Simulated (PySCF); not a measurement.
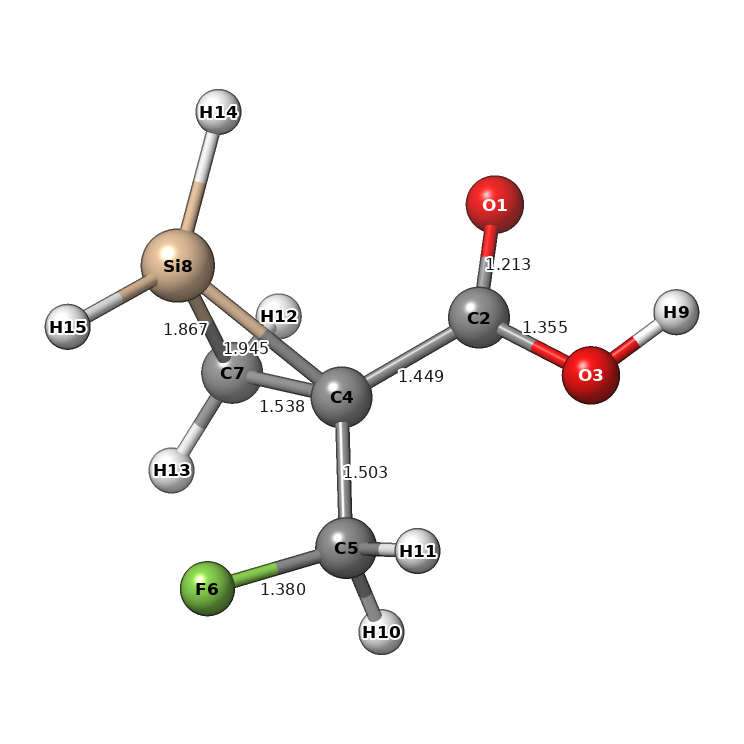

Bond lengths are marked in Å; every bond is drawn as one stick. The geometry was computed by an optimisation with GFN2-xTB. No frequency run is at hand to confirm it as a minimum.

Assign a bond order to each marked bond.

O1–C2 double; C2–O3 single; C2–C4 single; C4–C5 single; C4–C7 single; C4–Si8 single; C5–F6 single; C7–Si8 single.

Give the structure as SMILES.

O=C(O)[C@]1(CF)C[SiH2]1

Time and hardware: the TDDFT CAM-B3LYP/def2-SVPD run behind this (15 atoms in its input) took 63 s of wall time on one thread of AMD EPYC 7R43, with a peak memory of 1 GiB. The host was shared with other jobs, which can slow a run.
